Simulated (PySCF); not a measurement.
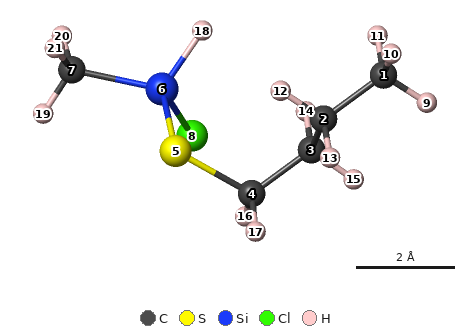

The structure as given in the input (ball-and-stick view, seen at an oblique angle; atoms are numbered from 1 in the order of the input).

Geometry relaxation of C5H13ClSSi

The run: geometry relaxation of C5H13ClSSi. Method and program: PBE0-D3(BJ)/def2-SVP geometry optimisation from a GFN2-xTB Hessian, gas phase (PySCF 2.14.0).

**The program's output**
```
step      E/eV     max force
  0    -36604.79938   1.4764
  1    -36604.90602   0.3738
  2    -36604.91288   0.2441
  3    -36604.91481   0.1772
  4    -36604.91646   0.1015
  5    -36604.91793   0.0560
  6    -36604.91844   0.0643
  7    -36604.91856   0.0201
```

**Trajectory as extended XYZ (Å, eV, eV/Å), 8 frames, from step=0 to step=7**
```
21
Properties=species:S:1:pos:R:3:forces:R:3 step=0 energy=-36604.79938
C    -3.1876    0.5165    0.1232    0.4340  -0.3400  -0.3980
C    -2.0445   -0.2565   -0.5213   -0.1820   0.1810   0.8400
C    -1.1125   -0.8632    0.5234    0.0300  -0.1010  -0.8480
C     0.0396   -1.6342   -0.0981   -0.0380   0.6260   0.1860
S     1.1251   -0.6070   -1.1551    0.3450  -0.0360  -0.0680
Si    2.0876    0.6785    0.2743    0.3780   0.0210  -1.4270
C     3.7089    1.2549   -0.5073   -0.6790  -0.2720   0.4110
Cl    2.4454   -0.3409    1.9919    0.1790  -0.4670   0.8110
H    -3.7801   -0.1375    0.7599   -0.3080  -0.2040   0.3000
H    -3.8399    0.9371   -0.6381   -0.3390   0.2250  -0.2400
H    -2.8033    1.3308    0.7338    0.1030   0.3650   0.2810
H    -1.4699    0.4084   -1.1692    0.1960   0.1280  -0.2580
H    -2.4499   -1.0558   -1.1456   -0.0870  -0.2670  -0.2930
H    -0.7174   -0.0724    1.1663    0.0810   0.1980   0.3150
H    -1.6750   -1.5546    1.1572   -0.1690  -0.1650   0.2930
H     0.6674   -2.0884    0.6674    0.1720  -0.2590   0.2070
H    -0.3305   -2.4119   -0.7652   -0.0700  -0.3210  -0.2110
H     1.1996    1.7880    0.6111   -0.2310   0.4990   0.2420
H     4.3846    0.4219   -0.6833    0.1790  -0.4510  -0.0170
H     4.2168    1.9664    0.1363    0.1970   0.3730   0.3670
H     3.5266    1.7369   -1.4621   -0.1900   0.2680  -0.4930
21
Properties=species:S:1:pos:R:3:forces:R:3 step=1 energy=-36604.90602
C    -3.1601    0.5459    0.1133    0.1130  -0.0810  -0.0920
C    -2.0174   -0.2298   -0.5195   -0.0300   0.0170   0.2000
C    -1.1004   -0.8693    0.5136    0.0140  -0.0010  -0.2300
C     0.0430   -1.6756   -0.0759    0.0150   0.1190   0.0200
S     1.1966   -0.7388   -1.1562    0.0930   0.0860   0.0650
Si    2.0667    0.6409    0.2300    0.2540  -0.0840  -0.2610
C     3.6578    1.2887   -0.5198   -0.2330  -0.1210   0.0760
Cl    2.4768   -0.3586    2.0051    0.0230  -0.0590   0.0780
H    -3.7819   -0.1058    0.7412   -0.0930  -0.0520   0.0860
H    -3.8078    0.9936   -0.6497   -0.0960   0.0730  -0.0710
H    -2.7804    1.3563    0.7492    0.0230   0.1070   0.0860
H    -1.4218    0.4350   -1.1624    0.0510   0.0220  -0.0780
H    -2.4215   -1.0173   -1.1756   -0.0050  -0.0500  -0.0840
H    -0.6951   -0.0933    1.1829    0.0040   0.0330   0.0980
H    -1.6873   -1.5492    1.1533   -0.0200  -0.0280   0.0800
H     0.6435   -2.1437    0.7143    0.0360  -0.0560   0.0470
H    -0.3370   -2.4722   -0.7298   -0.0130  -0.0750  -0.0490
H     1.1545    1.7422    0.6155   -0.1150   0.1220   0.0150
H     4.3478    0.4639   -0.7340    0.0430  -0.1310   0.0030
H     4.1549    1.9863    0.1644    0.0210   0.0880   0.1320
H     3.4600    1.8178   -1.4603   -0.0830   0.0700  -0.1230
21
Properties=species:S:1:pos:R:3:forces:R:3 step=2 energy=-36604.91288
C    -3.1224    0.5796    0.0940   -0.0780   0.0310   0.0490
C    -1.9817   -0.2142   -0.5198    0.0290  -0.0240  -0.0720
C    -1.0925   -0.8838    0.5177    0.0070   0.0190   0.0630
C     0.0514   -1.7074   -0.0495    0.0030  -0.0480  -0.0300
S     1.2337   -0.8037   -1.1315   -0.0130   0.0160   0.0830
Si    2.0556    0.6080    0.2397   -0.0240   0.0200  -0.0850
C     3.5969    1.3093   -0.5381    0.0710   0.0380  -0.1290
Cl    2.5177   -0.3705    2.0221   -0.0070   0.0250  -0.0230
H    -3.7871   -0.0652    0.6971    0.0640   0.0590  -0.0530
H    -3.7424    1.0643   -0.6789    0.0550  -0.0390   0.0590
H    -2.7419    1.3729    0.7609   -0.0260  -0.0410  -0.0390
H    -1.3584    0.4427   -1.1522   -0.0290  -0.0290   0.0330
H    -2.3861   -0.9872   -1.2003    0.0260   0.0370   0.0320
H    -0.6892   -0.1247    1.2150   -0.0300  -0.0350  -0.0440
H    -1.7011   -1.5601    1.1478    0.0260   0.0240  -0.0310
H     0.6360   -2.1775    0.7565   -0.0220   0.0260  -0.0340
H    -0.3277   -2.5139   -0.6977    0.0030   0.0220   0.0120
H     1.0880    1.6824    0.6137    0.0470  -0.0490   0.0110
H     4.2857    0.4942   -0.8268   -0.1040   0.1450   0.0670
H     4.1103    1.9768    0.1747   -0.0230  -0.0570  -0.0680
H     3.3460    1.8951   -1.4451    0.0260  -0.1390   0.1990
21
Properties=species:S:1:pos:R:3:forces:R:3 step=3 energy=-36604.91481
C    -3.1032    0.5975    0.1057   -0.0840   0.0380   0.0600
C    -1.9768   -0.2098   -0.5179    0.0410  -0.0260  -0.1220
C    -1.0872   -0.8949    0.5090   -0.0110   0.0450   0.1420
C     0.0527   -1.7168   -0.0677    0.0060  -0.0800  -0.0160
S     1.2405   -0.8068   -1.1360   -0.0310  -0.0280   0.0170
Si    2.0469    0.6001    0.2413   -0.0900   0.0710   0.0590
C     3.5790    1.3134   -0.5327    0.1220   0.0630   0.1120
Cl    2.5147   -0.3823    2.0223   -0.0180   0.0400  -0.0420
H    -3.7654   -0.0372    0.7221    0.0650   0.0490  -0.0550
H    -3.7310    1.0828   -0.6607    0.0680  -0.0490   0.0520
H    -2.7098    1.3933    0.7626   -0.0150  -0.0560  -0.0450
H    -1.3494    0.4410   -1.1539   -0.0410  -0.0310   0.0510
H    -2.3942   -0.9753   -1.2003    0.0240   0.0510   0.0560
H    -0.6814   -0.1453    1.2170   -0.0320  -0.0540  -0.0810
H    -1.6958   -1.5757    1.1349    0.0230   0.0290  -0.0500
H     0.6347   -2.1998    0.7332   -0.0340   0.0370  -0.0420
H    -0.3302   -2.5147   -0.7251    0.0080   0.0350   0.0170
H     1.0671    1.6661    0.6203    0.0810  -0.0870  -0.0100
H     4.3251    0.5193   -0.6951   -0.0390   0.0520  -0.0210
H     4.0217    2.0853    0.1212   -0.0530  -0.0900  -0.0720
H     3.3332    1.7767   -1.5010    0.0110  -0.0090  -0.0080
21
Properties=species:S:1:pos:R:3:forces:R:3 step=4 energy=-36604.91646
C    -3.0892    0.5980    0.1227    0.0450  -0.0390  -0.0100
C    -1.9819   -0.2256   -0.5164   -0.0100   0.0280   0.0190
C    -1.0793   -0.9020    0.5036   -0.0150  -0.0060  -0.0110
C     0.0533   -1.7234   -0.0873    0.0020   0.0090   0.0060
S     1.2344   -0.8041   -1.1527    0.0250   0.0380   0.0230
Si    2.0209    0.6271    0.2189   -0.0160  -0.0550   0.0400
C     3.5879    1.3072   -0.5123   -0.0280  -0.0060   0.0260
Cl    2.4311   -0.3191    2.0316   -0.0040  -0.0120  -0.0160
H    -3.7240   -0.0195    0.7771   -0.0200  -0.0190   0.0170
H    -3.7410    1.0552   -0.6347   -0.0230   0.0250  -0.0380
H    -2.6769    1.4118    0.7397    0.0200   0.0100   0.0140
H    -1.3643    0.4133   -1.1696    0.0010   0.0050  -0.0050
H    -2.4175   -0.9961   -1.1764   -0.0130  -0.0060  -0.0100
H    -0.6674   -0.1478    1.1971    0.0160   0.0020   0.0150
H    -1.6786   -1.5806    1.1370   -0.0100  -0.0040   0.0050
H     0.6398   -2.2113    0.7044   -0.0040  -0.0020   0.0050
H    -0.3360   -2.5125   -0.7492   -0.0030  -0.0010  -0.0050
H     1.0549    1.7081    0.5605   -0.0220   0.0040  -0.0130
H     4.3035    0.4959   -0.6953    0.0600  -0.0680  -0.0120
H     4.0475    2.0371    0.1684    0.0090   0.0400   0.0330
H     3.3739    1.8052   -1.4677   -0.0130   0.0570  -0.0830
21
Properties=species:S:1:pos:R:3:forces:R:3 step=5 energy=-36604.91793
C    -3.0804    0.6092    0.1110    0.0190  -0.0210  -0.0110
C    -1.9741   -0.2217   -0.5194   -0.0060   0.0170   0.0250
C    -1.0845   -0.9046    0.5086    0.0010  -0.0090  -0.0280
C     0.0480   -1.7332   -0.0738    0.0050   0.0190   0.0030
S     1.2388   -0.8225   -1.1384    0.0030   0.0150   0.0090
Si    2.0286    0.6050    0.2321    0.0220   0.0140  -0.0180
C     3.5729    1.3238   -0.5220   -0.0270  -0.0490  -0.0020
Cl    2.4752   -0.3584    2.0253    0.0040   0.0020   0.0070
H    -3.7313   -0.0063    0.7526   -0.0040   0.0000   0.0040
H    -3.7170    1.0808   -0.6522   -0.0020   0.0060  -0.0080
H    -2.6647    1.4130    0.7393    0.0050   0.0060   0.0110
H    -1.3472    0.4134   -1.1677    0.0000  -0.0030  -0.0010
H    -2.4112   -0.9892   -1.1822   -0.0020  -0.0040  -0.0120
H    -0.6711   -0.1537    1.2050    0.0010   0.0040   0.0130
H    -1.6942   -1.5791    1.1368    0.0020   0.0020   0.0010
H     0.6283   -2.2207    0.7230   -0.0010  -0.0020  -0.0010
H    -0.3414   -2.5228   -0.7348   -0.0010  -0.0050  -0.0080
H     1.0503    1.6692    0.5946   -0.0070  -0.0070  -0.0010
H     4.3106    0.5295   -0.7097   -0.0020   0.0080   0.0020
H     4.0195    2.0709    0.1505    0.0000   0.0050   0.0190
H     3.3359    1.8145   -1.4790   -0.0080   0.0010  -0.0020
21
Properties=species:S:1:pos:R:3:forces:R:3 step=6 energy=-36604.91844
C    -3.0657    0.6163    0.1132   -0.0360   0.0320   0.0040
C    -1.9610   -0.2148   -0.5174    0.0100  -0.0260  -0.0140
C    -1.0820   -0.9145    0.5096   -0.0080   0.0290   0.0110
C     0.0507   -1.7429   -0.0719   -0.0020  -0.0120  -0.0140
S     1.2433   -0.8340   -1.1355    0.0040   0.0160   0.0320
Si    2.0158    0.6069    0.2310   -0.0110  -0.0180  -0.0070
C     3.5569    1.3229   -0.5268    0.0160   0.0190  -0.0020
Cl    2.4632   -0.3360    2.0366   -0.0060   0.0100  -0.0180
H    -3.7332   -0.0034    0.7356    0.0220   0.0250  -0.0190
H    -3.6876    1.1111   -0.6506    0.0380  -0.0290   0.0430
H    -2.6476    1.4041    0.7625   -0.0210  -0.0240  -0.0170
H    -1.3256    0.4230   -1.1553   -0.0060  -0.0120   0.0110
H    -2.3987   -0.9729   -1.1927    0.0180   0.0220   0.0150
H    -0.6689   -0.1730    1.2186   -0.0190  -0.0220  -0.0240
H    -1.6996   -1.5923    1.1274    0.0090   0.0120  -0.0120
H     0.6294   -2.2311    0.7259   -0.0050   0.0010  -0.0060
H    -0.3381   -2.5326   -0.7337    0.0000   0.0030   0.0010
H     1.0251    1.6662    0.5777    0.0140  -0.0140   0.0010
H     4.2990    0.5304   -0.7066   -0.0180   0.0190   0.0040
H     3.9990    2.0788    0.1407   -0.0080  -0.0180  -0.0130
H     3.3169    1.8047   -1.4887    0.0070  -0.0130   0.0250
21
Properties=species:S:1:pos:R:3:forces:R:3 step=7 energy=-36604.91856
C    -3.0653    0.6171    0.1123   -0.0020  -0.0010   0.0060
C    -1.9632   -0.2180   -0.5181    0.0010  -0.0010  -0.0090
C    -1.0818   -0.9127    0.5085   -0.0010   0.0030   0.0090
C     0.0502   -1.7415   -0.0735   -0.0020  -0.0090  -0.0020
S     1.2434   -0.8310   -1.1343   -0.0020  -0.0090  -0.0020
Si    2.0174    0.6051    0.2329   -0.0060   0.0080   0.0120
C     3.5568    1.3237   -0.5250    0.0080   0.0130  -0.0060
Cl    2.4664   -0.3409    2.0357   -0.0010   0.0020  -0.0080
H    -3.7265    0.0031    0.7453    0.0040   0.0030  -0.0060
H    -3.6926    1.1012   -0.6513    0.0030   0.0010   0.0010
H    -2.6461    1.4121    0.7503   -0.0010  -0.0040  -0.0010
H    -1.3293    0.4159   -1.1609   -0.0030  -0.0020   0.0050
H    -2.4026   -0.9785   -1.1883    0.0030   0.0060   0.0030
H    -0.6692   -0.1690    1.2141   -0.0030  -0.0050  -0.0060
H    -1.6971   -1.5891    1.1296    0.0010   0.0010  -0.0060
H     0.6282   -2.2315    0.7237   -0.0030   0.0020  -0.0060
H    -0.3390   -2.5299   -0.7366    0.0010   0.0040   0.0000
H     1.0280    1.6634    0.5844    0.0080  -0.0070   0.0000
H     4.2977    0.5317   -0.7096   -0.0060   0.0090   0.0020
H     4.0004    2.0761    0.1447   -0.0020  -0.0070  -0.0050
H     3.3154    1.8094   -1.4843    0.0040  -0.0080   0.0180
```

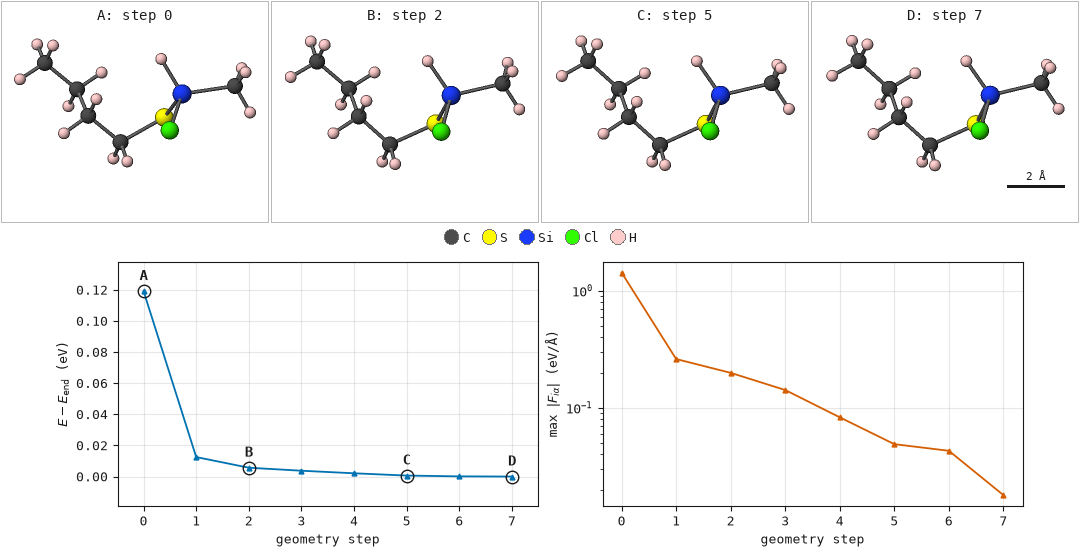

Frames of the relaxation (ball-and-stick view, seen at a tilt) above the curves, on which the letters mark them (steps are counted from 0).

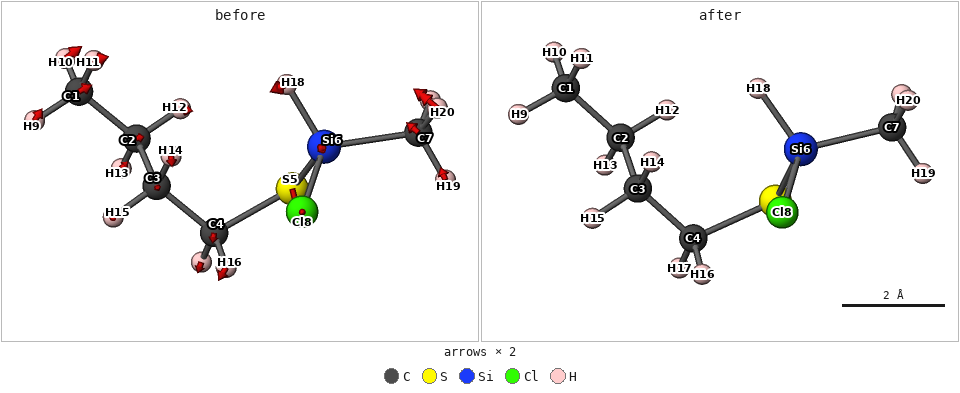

Before (left) and after (right) the relaxation, at one scale (ball-and-stick view, seen at a tilt). The red arrows give the displacements, magnified 2 times. Over 7 geometry steps the energy falls by 0.119 eV. The largest force component goes from 1.4 to 0.018 eV/Å. The atom that moves furthest after the best rigid fit is S5 (0.25 Å). By element the largest moves are S 0.25 Å, H 0.24 Å, C 0.17 Å, Si 0.11 Å, Cl 0.05 Å. Distances before and after: Si6–Cl8 2.029 → 2.085 Å, Si6–H18 1.460 → 1.491 Å, Si6–C7 1.890 → 1.860 Å, S5–Si6 2.150 → 2.129 Å. Among the angles that change: S5–Si6–H18 109.6° → 112.9°, H14–C3–H15 107.6° → 105.1°, C2–C3–C4 112.6° → 115.0°. (Atoms are counted from 1 in the order of the input.)

The run was set up as follows.

**The input**
```
{"job": {"kind": "geom", "xc": "PBE0", "basis": "def2-SVP", "d3": "d3bj", "grid": 1, "maxiter": 40}, "charge": 0, "multiplicity": 1}
C     -3.187571     0.516484     0.123212
C     -2.044533    -0.256489    -0.521315
C     -1.112476    -0.863230     0.523389
C      0.039565    -1.634183    -0.098127
S      1.125093    -0.607012    -1.155091
Si     2.087612     0.678492     0.274329
C      3.708915     1.254930    -0.507309
Cl     2.445365    -0.340933     1.991873
H     -3.780076    -0.137470     0.759900
H     -3.839866     0.937101    -0.638143
H     -2.803269     1.330850     0.733763
H     -1.469851     0.408384    -1.169200
H     -2.449883    -1.055755    -1.145571
H     -0.717385    -0.072356     1.166333
H     -1.675003    -1.554648     1.157226
H      0.667422    -2.088367     0.667411
H     -0.330502    -2.411945    -0.765150
H      1.199570     1.787964     0.611088
H      4.384597     0.421872    -0.683275
H      4.216769     1.966390     0.136302
H      3.526587     1.736864    -1.462115
```

The first line tells a small driver script what to run in PySCF; the rest is the geometry in Å.

Command:
```bash
OMP_NUM_THREADS=1 python <driver script> task.json out
```

**Results in brief**

- outcome: converged
- total energy: −1345.205957 hartree
- hardware: 1 CPU thread, shared host
- wall time: 2.6 min
- peak memory: 0.83 GiB

Hardware used: one thread of Arm Neoverse V1. The machine was shared with other jobs.
